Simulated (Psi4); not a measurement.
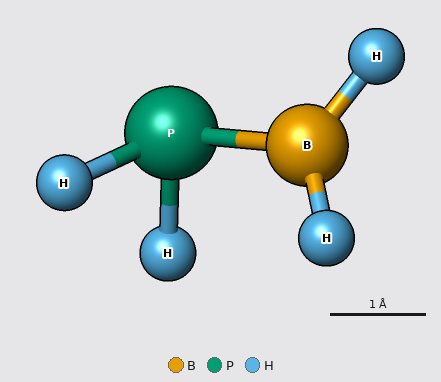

**Figure 1.** The structure (ball-and-stick view, seen at a tilt). Bond lengths as drawn: B–H 1.19 to 1.20 Å, B–P 1.84 Å and H–P 1.44 Å.

## BPH4 (charge −1): field calculation

BPH4, charge −1, multiplicity 2, SMILES [BH2-]P, computed with B3LYP/aug-cc-pCVDZ, UKS, dispersion D2, sfX2C, in an applied electric field (Psi4 1.11).

The geometry comes from this level: GFN2-xTB.

The program's output
```
Psi4 1.11 release

Relativistic analytic gradients are not implemented yet, re-routing to finite differences.

   => Loading Basis Set <=

    Name: AUG-CC-PCVDZ
    Role: ORBITAL
    Keyword: BASIS

   => B3LYP-D2: Empirical Dispersion <=

        s6 =       1.050000
    alpha6 =      20.000000
       sr6 =       1.100000

         ---------------------------------------------------------
                                   SCF
                              UKS Reference
                        1 Threads,   1525 MiB Core
         ---------------------------------------------------------

  ==> Geometry <==

    Molecular point group: c1
    Full point group: C1

    Geometry (in Angstrom), charge = -1, multiplicity = 2:

       Center              X                  Y                   Z               Mass
    ------------   -----------------  -----------------  -----------------  -----------------
         B            0.000307144653    -0.042798613542    -1.312061931969    11.009305360000
         P            0.000307144653    -0.042798613542     0.531519068031    30.973761998420
         H            0.000307144653     0.967385995663    -1.950523611699     1.007825032230
         H           -0.002258467531    -1.097284450831    -1.863282081719     1.007825032230
         H            0.962119873396     0.962208708619     0.902663219596     1.007825032230
         H           -0.972963305817     0.950555837090     0.908558110483     1.007825032230

  Running in c1 symmetry.

  Rotational constants: A =      2.87518  B =      0.43585  C =      0.41351 [cm^-1]
  Rotational constants: A =  86195.64995  B =  13066.47727  C =  12396.85148 [MHz]
  Nuclear repulsion =   46.189565014211674

  Charge       = -1
  Multiplicity = 2
  Electrons    = 25
  Nalpha       = 13
  Nbeta        = 12

  ==> Algorithm <==

  SCF Algorithm Type is DF.
  DIIS enabled.
  MOM disabled.
  Fractional occupation disabled.
  Guess Type is SAD.
  Energy threshold   = 1.00e-06
  Density threshold  = 1.00e-06
  Integral threshold = 1.00e-12

  ==> Primary Basis <==

  Basis Set: AUG-CC-PCVDZ
    Blend: AUG-CC-PCVDZ
    Number of shells: 45
    Number of basis functions: 99
    Number of Cartesian functions: 104
    Spherical Harmonics?: true
    Max angular momentum: 2

  ==> DFT Potential <==

   => LibXC <=

    Version 7.1.2

   => Composite Functional: B3LYP-D2 <=

    B3LYP-d2 Hyb-GGA Exchange-Correlation Functional

    Deriv               =              1
    GGA                 =           TRUE
    Meta                =          FALSE

    Exchange Hybrid     =           TRUE
    MP2 Hybrid          =          FALSE

   => Exchange Functionals <=

    0.0800   Slater exchange
    0.7200         Becke 88

   => Exact (HF) Exchange <=

    0.2000               HF

   => Correlation Functionals <=

    0.1900   Vosko, Wilk & Nusair (VWN5_RPA)
    0.8100   Lee, Yang & Parr

   => LibXC Density Thresholds  <==

    XC_HYB_GGA_XC_B3LYP:  1.00E-15

   => Molecular Quadrature <=

    Radial Scheme          =       TREUTLER
    Pruning Scheme         =           NONE
    Nuclear Scheme         =       TREUTLER

    Blocking Scheme        =         OCTREE
    BS radius alpha        =              1
    Pruning alpha          =              1
    Radial Points          =             75
    Spherical Points       =            302
    Total Points           =         132110
    Total Blocks           =           1056
    Max Points             =            255
    Max Functions          =             99
    Weights Tolerance      =       1.00E-15

   => Loading Basis Set <=

    Name: (AUG-CC-PCVDZ AUX)
    Role: JKFIT
    Keyword: DF_BASIS_SCF

   => Loading Basis Set <=

    Name: (AUG-CC-PCVDZ AUX)
    Role: DECON
    Keyword: BASIS_RELATIVISTIC

  ==> Integral Setup <==

  DFHelper Memory: AOs need 0.023 GiB; user supplied 0.781 GiB.
  SCF_SUBTYPE=INCORE selected. In-core MEM_DF algorithm will be used.
  Using in-core AOs.

  ==> MemDFJK: Density-Fitted J/K Matrices <==

    J tasked:                   Yes
    K tasked:                   Yes
    wK tasked:                   No
    Memory [MiB]:               800
    Algorithm:                 Core
    Schwarz Cutoff:           1E-12
    Mask sparsity (%):       0.3673
    Fitting Condition:        1E-10

   => Auxiliary Basis Set <=

  Basis Set: (AUG-CC-PCVDZ AUX)
    Blend: DEF2-UNIVERSAL-JKFIT
    Number of shells: 87
    Number of basis functions: 275
    Number of Cartesian functions: 324
    Spherical Harmonics?: true
    Max angular momentum: 4

  Cached 100.0% of DFT collocation blocks in 0.336 [GiB].

 OEINTS: Using relativistic (X2C) overlap, kinetic, and potential integrals.
  Perturbing V by 0.005000 mu(y).

  perturb_with = DIPOLE         ------------------------------------------------------------
         Spin-Free X2C Integrals at the One-Electron Level (SFX2C-1e)
         ------------------------------------------------------------

  ==> X2C Options <==

    Computational Basis: AUG-CC-PCVDZ
    X2C Basis: (AUG-CC-PCVDZ AUX)
    The X2C Hamiltonian will be computed in the X2C Basis

    Perturbing V by 0.005000 mu(y).

    Comparing only 99 out of 142 elements of H_Dirac

    The 1-norm of |H_X2C - H_Dirac| is: 51.276835798990

    WARNING: The X2C and Dirac Hamiltonians have substatially different eigenvalues!
             This is probably caused by the recontraction of the basis set.

  Minimum eigenvalue in the overlap matrix is 1.4620314438E-04.
  Reciprocal condition number of the overlap matrix is 1.6948507262E-05.
    Using symmetric orthogonalization.

  ==> Pre-Iterations <==

  SCF Guess: Superposition of Atomic Densities via on-the-fly atomic UHF (no occupation information).

   -------------------------
    Irrep   Nso     Nmo
   -------------------------
     A         99      99
   -------------------------
    Total      99      99
   -------------------------

  ==> Iterations <==

                           Total Energy        Delta E     RMS |[F,P]|

   @DF-UKS iter SAD:  -368.80889897350784   -3.68809e+02   0.00000e+00
   @DF-UKS iter   1:  -369.01889520498173   -2.09996e-01   7.36166e-03 DIIS/ADIIS
   @DF-UKS iter   2:  -368.06403421178760    9.54861e-01   1.13579e-02 DIIS/ADIIS
   @DF-UKS iter   3:  -369.32618294486042   -1.26215e+00   1.69883e-03 DIIS/ADIIS
   @DF-UKS iter   4:  -369.34993576994407   -2.37528e-02   5.34587e-04 DIIS/ADIIS
   @DF-UKS iter   5:  -369.35160998480745   -1.67421e-03   2.28021e-04 DIIS/ADIIS
   @DF-UKS iter   6:  -369.35194576140151   -3.35777e-04   5.02630e-05 DIIS
   @DF-UKS iter   7:  -369.35196534422494   -1.95828e-05   2.55156e-05 DIIS
   @DF-UKS iter   8:  -369.35197035221557   -5.00799e-06   6.94276e-06 DIIS
   @DF-UKS iter   9:  -369.35197084701218   -4.94797e-07   3.15753e-06 DIIS
   @DF-UKS iter  10:  -369.35197096752546   -1.20513e-07   3.61523e-07 DIIS
  Energy and wave function converged.

  ==> Post-Iterations <==

   Electrons on quadrature grid:
      Nalpha   =   13.0000137071 ; deviation = 1.371e-05
      Nbeta    =   11.9999935596 ; deviation = -6.440e-06
      Ntotal   =   25.0000072667 ; deviation = 7.267e-06

   @Spin Contamination Metric:   3.151586445E-03
   @S^2 Expected:                7.500000000E-01
   @S^2 Observed:                7.531515864E-01
   @S   Expected:                5.000000000E-01
   @S   Observed:                5.000000000E-01

    Orbital Energies [Eh]
    ---------------------

    Alpha Occupied:

       1A    -77.021402     2A     -6.513907     3A     -6.358624
       4A     -4.486522     5A     -4.485344     6A     -4.481096
       7A     -0.444700     8A     -0.277927     9A     -0.177126
      10A     -0.162869    11A     -0.121184    12A     -0.044929
      13A      0.046023

    Alpha Virtual:

      14A      0.093888    15A      0.121109    16A      0.122759
      17A      0.134375    18A      0.164575    19A      0.165413
      20A      0.182721    21A      0.199829    22A      0.203070
      23A      0.216445    24A      0.225097    25A      0.249773
      26A      0.253315    27A      0.296676    28A      0.313313
      29A      0.335211    30A      0.355666    31A      0.362058
      32A      0.382508    33A      0.391613    34A      0.416241
      35A      0.438251    36A      0.453786    37A      0.481828
      38A      0.487901    39A      0.499625    40A      0.517225
      41A      0.534116    42A      0.549375    43A      0.552239
      44A      0.556525    45A      0.565312    46A      0.575859
      47A      0.595683    48A      0.608145    49A      0.621635
      50A      0.676222    51A      0.681047    52A      0.702993
      53A      0.743584    54A      0.771607    55A      0.852036
      56A      0.859167    57A      0.894104    58A      0.912395
      59A      0.961924    60A      0.988041    61A      1.004059
      62A      1.045173    63A      1.057190    64A      1.070877
      65A      1.093345    66A      1.187930    67A      1.201159
      68A      1.224670    69A      1.241021    70A      1.329870
      71A      1.413368    72A      1.551960    73A      1.569105
      74A      1.665438    75A      1.779539    76A      1.854774
      77A      1.919187    78A      1.933559    79A      2.015914
      80A      2.082308    81A      2.126667    82A      2.235545
      83A      2.251623    84A      2.360569    85A      2.526914
      86A      2.595195    87A      8.391628    88A      8.466240
      89A      8.617256    90A     11.593655    91A     11.597899
      92A     11.609346    93A     11.627341    94A     11.629215
      95A     13.102434    96A     13.261419    97A     15.189465
      98A     15.857380    99A     16.112796

    Beta Occupied:

       1A    -77.021658     2A     -6.507749     3A     -6.358872
       4A     -4.486747     5A     -4.485715     6A     -4.481477
       7A     -0.438260     8A     -0.259802     9A     -0.166807
      10A     -0.156918    11A     -0.115377    12A     -0.043251

    Beta Virtual:

      13A      0.092762    14A      0.119964    15A      0.121676
      16A      0.127865    17A      0.134167    18A      0.164759
      19A      0.180313    20A      0.181949    21A      0.201796
      22A      0.211810    23A      0.216731    24A      0.226595
      25A      0.250825    26A      0.263045    27A      0.305788
      28A      0.314799    29A      0.337354    30A      0.363282
      31A      0.365663    32A      0.391401    33A      0.395589
      34A      0.421125    35A      0.441759    36A      0.456538
      37A      0.490827    38A      0.500511    39A      0.506101
      40A      0.521082    41A      0.540500    42A      0.559224
      43A      0.560500    44A      0.562249    45A      0.567240
      46A      0.577644    47A      0.609812    48A      0.613015
      49A      0.623584    50A      0.679556    51A      0.698993
      52A      0.710633    53A      0.744578    54A      0.777233
      55A      0.858658    56A      0.866636    57A      0.896594
      58A      0.917214    59A      0.965637    60A      0.993767
      61A      1.006218    62A      1.051514    63A      1.059112
      64A      1.078163    65A      1.115736    66A      1.191461
      67A      1.205732    68A      1.249279    69A      1.255546
      70A      1.348253    71A      1.422212    72A      1.561200
      73A      1.580806    74A      1.668977    75A      1.787150
      76A      1.863418    77A      1.925569    78A      1.940696
      79A      2.022779    80A      2.089770    81A      2.128559
      82A      2.244174    83A      2.258736    84A      2.361172
      85A      2.529907    86A      2.598577    87A      8.391339
      88A      8.466355    89A      8.617289    90A     11.593528
      91A     11.597790    92A     11.609151    93A     11.627175
      94A     11.629163    95A     13.107341    96A     13.264829
      97A     15.202679    98A     15.860712    99A     16.116387

    Final Occupation by Irrep:
              A
    DOCC [    12 ]
    SOCC [     1 ]
    NA   [    13 ]
    NB   [    12 ]

  @DF-UKS Final Energy:  -369.35197096752546

   => Energetics <=

    Nuclear Repulsion Energy =             46.1895650142116736
    One-Electron Energy =                -605.3004727707134407
    Two-Electron Energy =                 213.2041450278001093
    DFT Exchange-Correlation Energy =     -23.4419711260507810
    Empirical Dispersion Energy =          -0.0032371127729569
    VV10 Nonlocal Energy =                  0.0000000000000000
    Total Energy =                       -369.3519709675254035

  UHF NO Occupations:
  HONO-2 :   11  A 1.9996677
  HONO-1 :   12  A 1.9991080
  HONO-0 :   13  A 1.0000000
  LUNO+0 :   14  A 0.0008920
  LUNO+1 :   15  A 0.0003323
  LUNO+2 :   16  A 0.0001432
  LUNO+3 :   17  A 0.0001191

Computation Completed

Properties will be evaluated at   0.000000,   0.000000,   0.000000 [a0]

Properties computed using the SCF density matrix

 Multipole Moments:

 ------------------------------------------------------------------------------------
     Multipole            Electronic (a.u.)      Nuclear  (a.u.)        Total (a.u.)
 ------------------------------------------------------------------------------------

 L = 1.  Multiply by 2.5417464519 to convert [e a0] to [Debye]
 Dipole X            :          0.0103276           -0.0125702           -0.0022426
 Dipole Y            :         -1.8147376            1.7515755           -0.0631621
 Dipole Z            :          2.2031658           -1.1151425            1.0880233
 Magnitude           :                                                    1.0898574

 ------------------------------------------------------------------------------------

	total time  =          5 seconds =       0.08 minutes

  Variable Map:
  ----------------------------------------------------------------------------
  "B3LYP-D2 DISPERSION CORRECTION ENERGY" =>      -0.003237112773
  "CURRENT ENERGY"                        =>    -369.351970967525
  "CURRENT REFERENCE ENERGY"              =>    -369.351970967525
  "DD SOLVATION ENERGY"                   =>       0.000000000000
  "DFT FUNCTIONAL TOTAL ENERGY"           =>    -369.348733854752
  "DFT TOTAL ENERGY"                      =>    -369.351970967525
  "DFT VV10 ENERGY"                       =>       0.000000000000
  "DFT XC ENERGY"                         =>     -23.441971126051
  "DISPERSION CORRECTION ENERGY"          =>      -0.003237112773
  "GRID ELECTRONS ALPHA"                  =>      13.000013707099
  "GRID ELECTRONS BETA"                   =>      11.999993559560
  "GRID ELECTRONS TOTAL"                  =>      25.000007266659
  "NUCLEAR REPULSION ENERGY"              =>      46.189565014212
  "ONE-ELECTRON ENERGY"                   =>    -605.300472770713
  "PCM POLARIZATION ENERGY"               =>       0.000000000000
  "PE ENERGY"                             =>       0.000000000000
  "SCF ITERATION ENERGY"                  =>    -369.351970967525
  "SCF ITERATIONS"                        =>      10.000000000000
  "SCF TOTAL ENERGY"                      =>    -369.351970967525
  "TWO-ELECTRON ENERGY"                   =>     213.204145027800
  "XC GRID RADIAL POINTS"                 =>      75.000000000000
  "XC GRID SPHERICAL POINTS"              =>     302.000000000000
  "XC GRID TOTAL POINTS"                  =>  132110.000000000000

  Array Variable Map:
  ----------------------------------------------------------------------------
  "CURRENT DIPOLE"                        =>      -0.002242589440 ... 1.088023254215 1 by 3
  "SCF DIPOLE"                            =>      -0.002242589440 ... 1.088023254215 1 by 3
  "SCF TOTAL ENERGIES"                    =>    -368.808898973508 ... -369.351970967525 1 by 11

    Psi4 run time: 0:00:05.48
```

The run was set up as follows.

Input (input.dat)
```
memory 1.6 GB

molecule system {
  -1 2
  B
  P 1 r2
  H 1 r3 2 a3
  H 1 r4 3 a4 2 d4
  H 2 r5 1 a5 4 d5
  H 2 r6 5 a6 1 d6

  r2 = 1.843581
  r3 = 1.195034
  a3 = 122.2939
  r4 = 1.18987
  a4 = 120.10823
  d4 = 179.85719
  r5 = 1.439747
  a5 = 104.93863
  d5 = 136.39751
  r6 = 1.440891
  a6 = 84.40769
  d6 = -104.24065
  symmetry c1
  no_reorient
  no_com
}

set {
  basis aug-cc-pCVDZ
  reference uks
  perturb_h true
  perturb_with dipole
  perturb_dipole [0.0, 0.005, 0.0]
  df_scf_guess false
  relativistic x2c
}

energy_value, wavefunction = energy("b3lyp-d2", return_wfn=True)
print_variables()
```

Command:
```bash
psi4 input.dat output.dat -n 1
```

Key numbers

| quantity | value |
| --- | --- |
| outcome | converged |
| total energy | −369.351971 hartree |
| dispersion energy | −0.003237 hartree |
| basis functions | 99 |
| ⟨S²⟩ | 0.753 |
| hardware | 1 thread of Intel Xeon (Granite Rapids), 16 GiB of memory available, shared host |
| wall time | 6.6 s |
| peak memory | 0.59 GiB |

Notes

Settings noted for this run: df_scf_guess set to false. Also noted for this run: unbound anion.
